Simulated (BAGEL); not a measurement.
**Si5H12 (SMILES [SiH3][Si]([SiH3])([SiH3])[SiH3]), step by step**

Wanted: the energy (HF/6-31G*), then a single-point energy (NEVPT2(2,2)/6-31G*) of Si5H12. 

Program for the calculation: BAGEL 1.2.2.

1 further run of the same task is left out (set aside as unsound or not needed).

### Step 1. The system as given

Si5H12: 17 atoms, total charge 0, spin state singlet. As SMILES, `[SiH3][Si]([SiH3])([SiH3])[SiH3]`. One bond was lengthened or shortened from a relaxed shape.

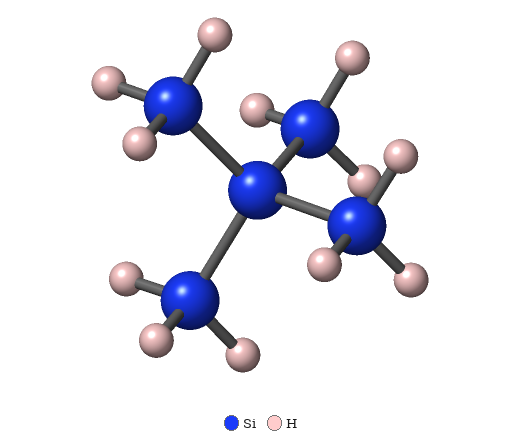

Viewed from a chosen angle; silicon blue, hydrogen pink.

### Step 2. The energy at HF/6-31G(d) (density fitting with svp-jkfit, spherical functions) (run 1)

The input, calc.json:

```json
{ "bagel" : [

{
  "title" : "molecule",
  "basis" : "6-31gs.json",
  "df_basis" : "svp-jkfit",
  "angstrom" : false,
  "geometry" : [
    { "atom" : "Si", "xyz" : [    -0.63412217,     1.98803535,    -3.39819811 ] },
    { "atom" : "Si", "xyz" : [     0.06734417,    -0.21859785,     0.35971126 ] },
    { "atom" : "Si", "xyz" : [     4.25762288,     0.33868239,     1.62922927 ] },
    { "atom" : "Si", "xyz" : [    -0.71538039,    -4.51413430,    -0.28714199 ] },
    { "atom" : "Si", "xyz" : [    -2.63345241,     1.31945024,     3.49419998 ] },
    { "atom" : "H", "xyz" : [    -0.15432070,     4.73229562,    -3.01779624 ] },
    { "atom" : "H", "xyz" : [     1.08269402,     1.04449509,    -5.41529178 ] },
    { "atom" : "H", "xyz" : [    -3.29315580,     1.64731773,    -4.24630720 ] },
    { "atom" : "H", "xyz" : [     4.74063688,    -1.04875454,     4.02653583 ] },
    { "atom" : "H", "xyz" : [     4.79203743,     3.06782485,     2.04402415 ] },
    { "atom" : "H", "xyz" : [     6.00977694,    -0.63301479,    -0.34326686 ] },
    { "atom" : "H", "xyz" : [    -0.31350556,    -5.74079899,     1.72399714 ] },
    { "atom" : "H", "xyz" : [     0.96685381,    -5.51682298,    -2.30499155 ] },
    { "atom" : "H", "xyz" : [    -3.38858697,    -4.90814220,    -1.06438635 ] },
    { "atom" : "H", "xyz" : [    -5.31516275,     0.96115817,     2.72942782 ] },
    { "atom" : "H", "xyz" : [    -2.19598081,    -0.04606585,     5.91286045 ] },
    { "atom" : "H", "xyz" : [    -2.17462690,     4.06182080,     3.91277432 ] }
  ]
},

{
  "title" : "hf"
},

{
  "title" : "print",
  "file" : "orbitals.molden",
  "orbitals" : true
}

]}
```

The basis set 6-31G* is read from a file made from the Basis Set Exchange's data (not shown).

Command:

```console
BAGEL_NUM_THREADS=1 BAGEL calc.json > calc.out
```

What it wrote:

```text
* using 1 threads per process

  ===============================================================
  ===============================================================

  *** Geometry ***

  { "atom" : "Si", "xyz" : [     -0.634122,      1.988035,     -3.398198 ] },
  { "atom" : "Si", "xyz" : [      0.067344,     -0.218598,      0.359711 ] },
  { "atom" : "Si", "xyz" : [      4.257623,      0.338682,      1.629229 ] },
  { "atom" : "Si", "xyz" : [     -0.715380,     -4.514134,     -0.287142 ] },
  { "atom" : "Si", "xyz" : [     -2.633452,      1.319450,      3.494200 ] },
  { "atom" : "H", "xyz" : [     -0.154321,      4.732296,     -3.017796 ] },
  { "atom" : "H", "xyz" : [      1.082694,      1.044495,     -5.415292 ] },
  { "atom" : "H", "xyz" : [     -3.293156,      1.647318,     -4.246307 ] },
  { "atom" : "H", "xyz" : [      4.740637,     -1.048755,      4.026536 ] },
  { "atom" : "H", "xyz" : [      4.792037,      3.067825,      2.044024 ] },
  { "atom" : "H", "xyz" : [      6.009777,     -0.633015,     -0.343267 ] },
  { "atom" : "H", "xyz" : [     -0.313506,     -5.740799,      1.723997 ] },
  { "atom" : "H", "xyz" : [      0.966854,     -5.516823,     -2.304992 ] },
  { "atom" : "H", "xyz" : [     -3.388587,     -4.908142,     -1.064386 ] },
  { "atom" : "H", "xyz" : [     -5.315163,      0.961158,      2.729428 ] },
  { "atom" : "H", "xyz" : [     -2.195981,     -0.046066,      5.912860 ] },
  { "atom" : "H", "xyz" : [     -2.174627,      4.061821,      3.912774 ] },

  Number of auxiliary basis functions:      856

  Since a DF basis is specified, we compute 2- and 3-index integrals:
    o Being stored without compression. Storage requirement is 0.089 GB

  Number of basis functions:      114
  Number of electrons      :       82

    * METHOD: MOLECULE                             1.08

  *** RHF ***

  === Nuclear Repulsion ===
   498.8676452125

      * DIIS with orbital gradients will be used.

  === RHF iteration (6-31gs.json) ===
      0      -1451.42113499          0.00695223           0.48
      1      -1451.51325368          0.00221994           0.48
      2      -1451.52213475          0.00063190           0.48
      3      -1451.52290186          0.00008972           0.45
      4      -1451.52292244          0.00001664           0.45
      5      -1451.52292335          0.00000460           0.48
      6      -1451.52292344          0.00000119           0.48
      7      -1451.52292344          0.00000021           0.48
      8      -1451.52292344          0.00000005           0.48
      9      -1451.52292344          0.00000001           0.48
     10      -1451.52292344          0.00000000           0.47
    * SCF iteration converged.

    * Permanent dipole moment:
           (   -0.014642,     0.103806,    -0.104090) a.u.

    * METHOD: HF                                   6.01

    * METHOD: PRINT                                0.03

  ===============================================================
```

It took 7.5 s on 1 thread of Arm Neoverse V1, shared host; peak memory 0.34 GiB.

### Step 3. A single-point energy at NEVPT2(2,2)/6-31G(d) (density fitting with svp-jkfit, spherical functions) (run 2)

The input, calc.json:

```json
{ "bagel": [

{
  "title": "molecule",
  "basis": "6-31gs.json",
  "df_basis": "svp-jkfit",
  "angstrom": "false",
  "geometry": [
    { "atom": "Si", "xyz": [ -0.63412217,  1.98803535, -3.39819811 ] },
    { "atom": "Si", "xyz": [  0.06734417, -0.21859785,  0.35971126 ] },
    { "atom": "Si", "xyz": [  4.25762288,  0.33868239,  1.62922927 ] },
    { "atom": "Si", "xyz": [ -0.71538039, -4.51413430, -0.28714199 ] },
    { "atom": "Si", "xyz": [ -2.63345241,  1.31945024,  3.49419998 ] },
    { "atom": "H", "xyz": [ -0.15432070,  4.73229562, -3.01779624 ] },
    { "atom": "H", "xyz": [  1.08269402,  1.04449509, -5.41529178 ] },
    { "atom": "H", "xyz": [ -3.29315580,  1.64731773, -4.24630720 ] },
    { "atom": "H", "xyz": [  4.74063688, -1.04875454,  4.02653583 ] },
    { "atom": "H", "xyz": [  4.79203743,  3.06782485,  2.04402415 ] },
    { "atom": "H", "xyz": [  6.00977694, -0.63301479, -0.34326686 ] },
    { "atom": "H", "xyz": [ -0.31350556, -5.74079899,  1.72399714 ] },
    { "atom": "H", "xyz": [  0.96685381, -5.51682298, -2.30499155 ] },
    { "atom": "H", "xyz": [ -3.38858697, -4.90814220, -1.06438635 ] },
    { "atom": "H", "xyz": [ -5.31516275,  0.96115817,  2.72942782 ] },
    { "atom": "H", "xyz": [ -2.19598081, -0.04606585,  5.91286045 ] },
    { "atom": "H", "xyz": [ -2.17462690,  4.06182080,  3.91277432 ] }
  ]
},
{
  "title": "hf"
},
{
  "title": "casscf",
  "nstate": 1,
  "nact": 2,
  "nclosed": 40,
  "active": [31, 57],
  "maxiter": 200,
  "natocc": "true"
},
{
  "title": "nevpt2",
  "nstate": 1,
  "nact": 2,
  "nclosed": 40,
  "active": [31, 57],
  "maxiter": 200,
  "natocc": "true",
  "ncore": 25
},
{
  "title": "print",
  "file": "orbitals.molden",
  "orbitals": "true"
}

]}
```

The basis set 6-31G* is read from a file made from the Basis Set Exchange's data (not shown).

Command:

```console
BAGEL_NUM_THREADS=1 BAGEL calc.json > calc.out
```

What it wrote:

```text
* using 1 threads per process

  ===============================================================
  ===============================================================

  *** Geometry ***

  { "atom" : "Si", "xyz" : [     -0.634122,      1.988035,     -3.398198 ] },
  { "atom" : "Si", "xyz" : [      0.067344,     -0.218598,      0.359711 ] },
  { "atom" : "Si", "xyz" : [      4.257623,      0.338682,      1.629229 ] },
  { "atom" : "Si", "xyz" : [     -0.715380,     -4.514134,     -0.287142 ] },
  { "atom" : "Si", "xyz" : [     -2.633452,      1.319450,      3.494200 ] },
  { "atom" : "H", "xyz" : [     -0.154321,      4.732296,     -3.017796 ] },
  { "atom" : "H", "xyz" : [      1.082694,      1.044495,     -5.415292 ] },
  { "atom" : "H", "xyz" : [     -3.293156,      1.647318,     -4.246307 ] },
  { "atom" : "H", "xyz" : [      4.740637,     -1.048755,      4.026536 ] },
  { "atom" : "H", "xyz" : [      4.792037,      3.067825,      2.044024 ] },
  { "atom" : "H", "xyz" : [      6.009777,     -0.633015,     -0.343267 ] },
  { "atom" : "H", "xyz" : [     -0.313506,     -5.740799,      1.723997 ] },
  { "atom" : "H", "xyz" : [      0.966854,     -5.516823,     -2.304992 ] },
  { "atom" : "H", "xyz" : [     -3.388587,     -4.908142,     -1.064386 ] },
  { "atom" : "H", "xyz" : [     -5.315163,      0.961158,      2.729428 ] },
  { "atom" : "H", "xyz" : [     -2.195981,     -0.046066,      5.912860 ] },
  { "atom" : "H", "xyz" : [     -2.174627,      4.061821,      3.912774 ] },

  Number of auxiliary basis functions:      856

  Since a DF basis is specified, we compute 2- and 3-index integrals:
    o Being stored without compression. Storage requirement is 0.089 GB

  Number of basis functions:      114
  Number of electrons      :       82

    * METHOD: MOLECULE                             1.07

  *** RHF ***

  === Nuclear Repulsion ===
   498.8676452125

      * DIIS with orbital gradients will be used.

  === RHF iteration (6-31gs.json) ===
      0      -1451.42113499          0.00695223           0.47
      1      -1451.51325368          0.00221994           0.47
      2      -1451.52213475          0.00063190           0.47
      3      -1451.52290186          0.00008972           0.48
      4      -1451.52292244          0.00001664           0.49
      5      -1451.52292335          0.00000460           0.49
      6      -1451.52292344          0.00000119           0.45
      7      -1451.52292344          0.00000021           0.44
      8      -1451.52292344          0.00000005           0.44
      9      -1451.52292344          0.00000001           0.44
     10      -1451.52292344          0.00000000           0.44
    * SCF iteration converged.

    * Permanent dipole moment:
           (   -0.014642,     0.103806,    -0.104090) a.u.

    * METHOD: HF                                   5.87

  ---------------------------
      CASSCF calculation
  ---------------------------

    ==== Active orbitals : =====
         Orbital 31
         Orbital 57
    ============================

    * nstate   :      1
    * nclosed  :     40
    * nact     :      2
    * nvirt    :     72
  === CASSCF iteration (6-31gs.json) ===

    * Using the second-order algorithm

      0  0     -1451.52298640     1.60e-05      0.10

      1  0     -1451.52437302     2.07e-04      1.48

      2  0     -1451.53343880     3.68e-04      1.66

      3  0     -1451.53389582     7.03e-05      2.07

      4  0     -1451.53390725     2.82e-05      2.00

      5  0     -1451.53390797     9.49e-06      2.24

      6  0     -1451.53390803     2.98e-06      2.17

      7  0     -1451.53390803     9.10e-07      2.12

      8  0     -1451.53390803     2.75e-07      2.20

      9  0     -1451.53390803     8.26e-08      2.11

     10  0     -1451.53390803     2.48e-08      1.97

     11  0     -1451.53390803     7.43e-09      1.89

    * Second-order optimization converged. *

     guess   0:   closed 1.                   open ..

  === FCI iteration ===

      0  0     -1451.52282789     7.37e-02      0.00
      1  0     -1451.53388963     2.25e-03      0.00
      2  0 *   -1451.53390803     1.17e-15      0.00

     * ci vector, state   0, <S^2> = 0.0000
       2.     0.9971871508
       .2    -0.0749518925

    * METHOD: CASSCF                              23.02

    * freezing 25 orbitals

  === DF-NEVPT2 calculation ===

    * 3-index integral transformation done
    * assembly done

      NEVPT2 correlation energy:   -0.3878218221      0.40

          (+0)     -0.3649392929
          (+0)'    -0.0024339732
          (+1)     -0.0031088735
          (+1)'    -0.0000000000
          (+2)     -0.0001351416
          (-1)     -0.0125224163
          (-1)'     0.0000000000
          (-2)     -0.0046821245

      NEVPT2 total energy:       -1451.9217298535

    * METHOD: NEVPT2                               1.11

    * METHOD: PRINT                                0.03

  ===============================================================
```

Run time: 32 s. Hardware: 1 thread of Arm Neoverse V1, shared host; peak memory 0.34 GiB.

### Step 4. Outcome

| quantity | value |
| --- | --- |
| run 1, HF/6-31G*: total energy | -1451.52292 Eh |
| run 1, HF/6-31G*: dipole moment | 0.38 D |
| run 1, HF/6-31G*: HOMO energy | -10.40 eV |
| run 1, HF/6-31G*: LUMO energy | 3.05 eV |
| run 1, HF/6-31G*: HOMO–LUMO gap | 13.44 eV |
| run 2, NEVPT2(2,2)/6-31G*: total energy | -1451.92173 Eh |
